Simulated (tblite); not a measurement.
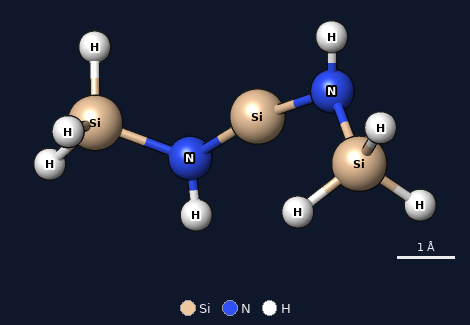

Fig. 1: The structure as given in the input (ball-and-stick view, seen at a tilt). Bond lengths as drawn: H–N 1.04 Å, H–Si 1.40 to 1.42 Å and N–Si 1.81 to 1.85 Å.

**Run report: Si$_{3}$N$_{2}$H$_{8}$, geometry relaxation**

Si$_{3}$N$_{2}$H$_{8}$, SMILES [SiH3]N[Si]N[SiH3], computed with GFN2-xTB geometry optimisation, gas phase (tblite 0.8.0).

**Input**
```
{"job": {"kind": "relax", "xc": "GFN2-xTB", "basis": "xTB"}, "charge": 0, "multiplicity": 1}
Si     0.104410     0.163012    -0.025780
N     -1.369007    -0.352965     0.953062
Si    -2.739762     0.835398     0.988350
N      1.718131     0.483224    -0.791078
Si     3.112015     0.797857     0.379813
H     -1.161961    -0.848013     1.838837
H     -3.733325     0.346327     1.857477
H     -3.258326     0.969013    -0.305475
H     -2.273126     2.088440     1.458721
H      1.715182     1.070271    -1.644297
H      2.606905     1.311894     1.597456
H      3.990634     1.737344    -0.212059
H      3.788928    -0.423186     0.614826
```

The first line tells a small driver script what to run in tblite; the rest is the geometry in Å.

Launched with:
```bash
OMP_NUM_THREADS=1 python <driver script> task.json out
```

**Output**
```
step      E/eV     max force
  0    -409.66483    4.110
  1    -410.30295    3.466
  2    -410.89445    3.095
  3    -411.16895    2.020
  4    -411.42867    1.023
  5    -411.52164    0.998
  6    -411.64873    1.151
  7    -411.74159    1.099
  8    -411.86693    0.732
  9    -411.93227    0.657
 10    -411.98338    0.854
 11    -412.04230    0.857
 12    -412.07580    0.428
 13    -412.09586    0.322
 14    -412.11954    0.465
 15    -412.14649    0.726
 16    -412.17242    0.675
 17    -412.19670    0.428
 18    -412.22025    0.587
 19    -412.24267    0.617
 20    -412.26446    0.482
 21    -412.28010    0.289
 22    -412.29141    0.363
 23    -412.30720    0.587
 24    -412.33410    0.750
 25    -412.36779    0.673
 26    -412.39199    0.972
 27    -412.41709    0.416
 28    -412.44267    0.456
 29    -412.47258    0.473
 30    -412.49836    0.415
 31    -412.52652    0.625
 32    -412.54078    0.375
 33    -412.55640    0.296
 34    -412.56526    0.243
 35    -412.57553    0.172
 36    -412.57837    0.152
 37    -412.58276    0.105
 38    -412.58501    0.097
 39    -412.58646    0.097
 40    -412.58761    0.079
 41    -412.58903    0.063
 42    -412.59030    0.084
 43    -412.59122    0.094
 44    -412.59201    0.085
 45    -412.59304    0.081
 46    -412.59430    0.077
 47    -412.59553    0.083
 48    -412.59654    0.092
 49    -412.59755    0.094
 50    -412.59888    0.091
 51    -412.60081    0.129
 52    -412.60301    0.138
 53    -412.60461    0.104
 54    -412.60555    0.087
 55    -412.60622    0.060
 56    -412.60680    0.059
 57    -412.60749    0.089
 58    -412.60845    0.117
 59    -412.60969    0.122
 60    -412.61083    0.103
 61    -412.61141    0.052
 62    -412.61159    0.031
 63    -412.61166    0.030
 64    -412.61176    0.040
 65    -412.61195    0.052
 66    -412.61224    0.046
 67    -412.61243    0.030
 68    -412.61255    0.025
 69    -412.61261    0.022
 70    -412.61269    0.025
 71    -412.61282    0.031
 72    -412.61303    0.035
 73    -412.61324    0.027
 74    -412.61338    0.024
 75    -412.61347    0.024
 76    -412.61357    0.024
 77    -412.61378    0.033
 78    -412.61417    0.048
 79    -412.61472    0.052
 80    -412.61523    0.048
 81    -412.61554    0.026
 82    -412.61566    0.029
 83    -412.61578    0.036
 84    -412.61606    0.049
 85    -412.61654    0.057
 86    -412.61728    0.072
 87    -412.61821    0.089
 88    -412.61919    0.105
 89    -412.62014    0.097
 90    -412.62111    0.088
 91    -412.62241    0.087
 92    -412.62409    0.099
 93    -412.62580    0.124
 94    -412.62864    0.195
 95    -412.62578    0.273
 96    -412.63150    0.085
 97    -412.63285    0.064
 98    -412.63333    0.190
 99    -412.63510    0.083
100    -412.63575    0.089
101    -412.63583    0.160
102    -412.63740    0.059
103    -412.63791    0.045
104    -412.63872    0.050
105    -412.63901    0.056
106    -412.63924    0.031
107    -412.63955    0.030
108    -412.63964    0.028
109    -412.63970    0.025
110    -412.63976    0.025
111    -412.63985    0.027
112    -412.63994    0.029
113    -412.64004    0.021
114    -412.64011    0.019
115    -412.64015    0.014
116    -412.64017    0.014
117    -412.64019    0.013
118    -412.64020    0.010
119    -412.64021    0.009
120    -412.64022    0.008
```

**Trajectory as extended XYZ (Å, eV, eV/Å), 8 of the 25 frames kept, from step=0 to step=120**
```
13
Properties=species:S:1:pos:R:3:forces:R:3 step=0 energy=-409.66483
Si    0.1044    0.1630   -0.0258   -2.4470   0.2940  -3.2890
N    -1.3690   -0.3530    0.9531    1.5440   0.9320   1.2110
Si   -2.7398    0.8354    0.9883    1.8770  -1.3610   0.0580
N     1.7181    0.4832   -0.7911    1.5670   0.7370   2.7280
Si    3.1120    0.7979    0.3798   -1.4250  -0.4940  -2.1740
H    -1.1620   -0.8480    1.8388   -0.6390   0.0090  -0.2100
H    -3.7333    0.3463    1.8575   -0.8240  -0.5760   0.9060
H    -3.2583    0.9690   -0.3055   -0.3480   0.0260  -1.3060
H    -2.2731    2.0884    1.4587    0.3820   1.0000   0.4210
H     1.7152    1.0703   -1.6443   -0.1460  -0.6990   0.8510
H     2.6069    1.3119    1.5975   -0.5250   0.4200   1.0510
H     3.9906    1.7373   -0.2121    0.5740   0.7120  -0.4400
H     3.7889   -0.4232    0.6148    0.4100  -1.0010   0.1940
13
Properties=species:S:1:pos:R:3:forces:R:3 step=15 energy=-412.14649
Si   -0.2531    0.1986   -0.6201   -0.0920   0.0080   0.1550
N    -1.1176   -0.0836    0.8613    0.1690  -0.0280  -0.0630
Si   -2.5856    0.8433    1.0107    0.2890  -0.1630  -0.0280
N     1.4457    0.6073   -0.4354    0.1420  -0.0900   0.1280
Si    2.9140    0.7755    0.5268   -0.2950  -0.0500  -0.6620
H    -0.7616   -0.6705    1.6136   -0.1020   0.3820  -0.1050
H    -3.5084    0.1690    1.9295    0.1130   0.0300   0.0300
H    -3.1152    0.8747   -0.3574   -0.0120   0.0800   0.1580
H    -2.2693    2.2062    1.4915   -0.1010  -0.1720  -0.0490
H     1.7017    0.7453   -1.4036    0.2910   0.0530  -0.0410
H     2.6253    1.3457    1.8322   -0.0890  -0.0620   0.0950
H     3.7671    1.6628   -0.2924   -0.1290   0.0500   0.1820
H     3.6576   -0.4957    0.5532   -0.1840  -0.0370   0.1990
13
Properties=species:S:1:pos:R:3:forces:R:3 step=35 energy=-412.57553
Si   -0.2566    0.2233   -0.9636    0.0990   0.0300  -0.0810
N    -0.8106    0.2652    0.6652   -0.0710  -0.0160   0.0130
Si   -2.3923    0.7964    1.0938   -0.0510   0.0440   0.0120
N     1.4607    0.4922   -0.7737   -0.0510   0.0020  -0.1100
Si    2.5629    0.6650    0.5525   -0.1070  -0.0980   0.0850
H    -0.1351    0.2270    1.4161    0.0260  -0.0350   0.0040
H    -2.9588   -0.0994    2.1011    0.0010  -0.0270   0.0820
H    -3.1755    0.7683   -0.1368    0.0120  -0.0060  -0.0210
H    -2.2999    2.1605    1.6239   -0.0860   0.0440   0.0590
H     1.9027    0.5365   -1.6817    0.1260  -0.0100   0.1040
H     1.8721    1.1129    1.7638   -0.0730   0.0560  -0.0050
H     3.5589    1.6639    0.1924    0.1090   0.0800  -0.1060
H     3.1723   -0.6332    0.8570    0.0660  -0.0630  -0.0370
13
Properties=species:S:1:pos:R:3:forces:R:3 step=50 energy=-412.59888
Si   -0.2348    0.3052   -1.0067   -0.0540   0.0610   0.0300
N    -0.8239    0.3179    0.6175   -0.0110  -0.0190   0.0880
Si   -2.4058    0.8024    1.1087    0.0230  -0.0040  -0.0200
N     1.4856    0.4831   -0.7731   -0.0090  -0.0370  -0.0500
Si    2.5688    0.6541    0.5684   -0.0230   0.0330   0.0420
H    -0.1533    0.1934    1.3668   -0.0200   0.0160  -0.0490
H    -2.8920   -0.1047    2.1509    0.0000  -0.0700  -0.0050
H    -3.1938    0.7581   -0.1169   -0.0480  -0.0190  -0.0080
H    -2.4077    2.1561    1.6753    0.0240   0.0620  -0.0050
H     1.9688    0.4721   -1.6590    0.0620  -0.0170  -0.0060
H     1.8290    1.1456    1.7376    0.0550  -0.0200  -0.0430
H     3.5744    1.6424    0.1661    0.0150  -0.0350   0.0210
H     3.1852   -0.6471    0.8742   -0.0140   0.0490   0.0060
13
Properties=species:S:1:pos:R:3:forces:R:3 step=70 energy=-412.61269
Si   -0.2296    0.5372   -1.0306   -0.0070  -0.0040  -0.0020
N    -0.8290    0.3887    0.5817    0.0070   0.0080   0.0180
Si   -2.4200    0.7884    1.1185   -0.0060  -0.0150   0.0080
N     1.4985    0.4606   -0.7762    0.0070   0.0100  -0.0060
Si    2.5732    0.6568    0.5693   -0.0200   0.0020   0.0150
H    -0.1563    0.1930    1.3123   -0.0010  -0.0070   0.0050
H    -2.8114   -0.1725    2.1559    0.0080   0.0060  -0.0110
H    -3.2668    0.7049   -0.0672    0.0040  -0.0010  -0.0090
H    -2.4616    2.1429    1.6870   -0.0070   0.0050   0.0030
H     1.9983    0.3261   -1.6431   -0.0020   0.0060  -0.0140
H     1.8317    1.2044    1.7076    0.0110   0.0160  -0.0140
H     3.6256    1.5930    0.1614    0.0020  -0.0150   0.0030
H     3.1482   -0.6450    0.9333    0.0050  -0.0090   0.0050
13
Properties=species:S:1:pos:R:3:forces:R:3 step=85 energy=-412.61654
Si   -0.2340    0.5980   -1.0044    0.0020  -0.0200   0.0220
N    -0.8027    0.4106    0.6167    0.0400  -0.0060  -0.0220
Si   -2.4131    0.7642    1.1240   -0.0290   0.0230  -0.0290
N     1.4969    0.4951   -0.7932    0.0230   0.0120   0.0140
Si    2.5671    0.6523    0.5615    0.0230  -0.0070  -0.0400
H    -0.1329    0.1978    1.3464   -0.0300   0.0160  -0.0460
H    -2.8029   -0.2082    2.1465   -0.0040  -0.0290   0.0260
H    -3.2182    0.6675   -0.0893   -0.0240  -0.0150  -0.0010
H    -2.5225    2.1158    1.6887    0.0190   0.0120   0.0190
H     1.9842    0.3668   -1.6684   -0.0130   0.0150   0.0240
H     1.8518    1.3132    1.6528    0.0050   0.0300   0.0280
H     3.6997    1.4802    0.1332   -0.0140  -0.0320   0.0000
H     3.0272   -0.6746    0.9953    0.0000   0.0010   0.0040
13
Properties=species:S:1:pos:R:3:forces:R:3 step=105 energy=-412.63901
Si   -0.2284    0.6376   -1.0450   -0.0040  -0.0090   0.0250
N    -0.7725    0.5129    0.5908    0.0130   0.0200   0.0210
Si   -2.4075    0.6504    1.1291   -0.0110  -0.0190   0.0220
N     1.5023    0.6466   -0.8201    0.0310   0.0200  -0.0080
Si    2.5319    0.6384    0.5762    0.0020  -0.0430   0.0010
H    -0.0706    0.4436    1.3188   -0.0400  -0.0030  -0.0390
H    -2.6675   -0.3926    2.1292    0.0120   0.0070  -0.0150
H    -3.2277    0.4776   -0.0676    0.0230   0.0140   0.0180
H    -2.6501    1.9603    1.7527    0.0070  -0.0170  -0.0240
H     2.0068    0.6931   -1.6924   -0.0150  -0.0180   0.0070
H     2.1866    1.7561    1.4631    0.0010   0.0090   0.0080
H     3.8933    0.7832    0.0619    0.0050   0.0140   0.0000
H     2.4040   -0.6286    1.3132   -0.0230   0.0250  -0.0170
13
Properties=species:S:1:pos:R:3:forces:R:3 step=120 energy=-412.64022
Si   -0.2253    0.6512   -1.0527    0.0000   0.0010   0.0070
N    -0.7687    0.5406    0.5837    0.0010   0.0020   0.0020
Si   -2.4017    0.6396    1.1339   -0.0030  -0.0050   0.0010
N     1.5057    0.6599   -0.8263    0.0040  -0.0040  -0.0060
Si    2.5237    0.6374    0.5775   -0.0020   0.0040   0.0040
H    -0.0648    0.4758    1.3085   -0.0020   0.0040  -0.0030
H    -2.6305   -0.4144    2.1285    0.0010  -0.0010  -0.0010
H    -3.2240    0.4599   -0.0586    0.0020   0.0020  -0.0030
H    -2.6640    1.9425    1.7601    0.0000   0.0010   0.0000
H     2.0122    0.6852   -1.6979   -0.0010   0.0010   0.0030
H     2.2114    1.7810    1.4455    0.0020  -0.0020  -0.0020
H     3.8951    0.7303    0.0777   -0.0040  -0.0020  -0.0020
H     2.3316   -0.6105    1.3301    0.0030   0.0000  -0.0010
```

**Key numbers**

- outcome: converged
- total energy: −412.6402 eV
- hardware: 1 CPU thread, shared host
- wall time: 3.2 s
- peak memory: 0.18 GiB

Hardware: one thread of Arm Neoverse N1. The machine was shared with other jobs.
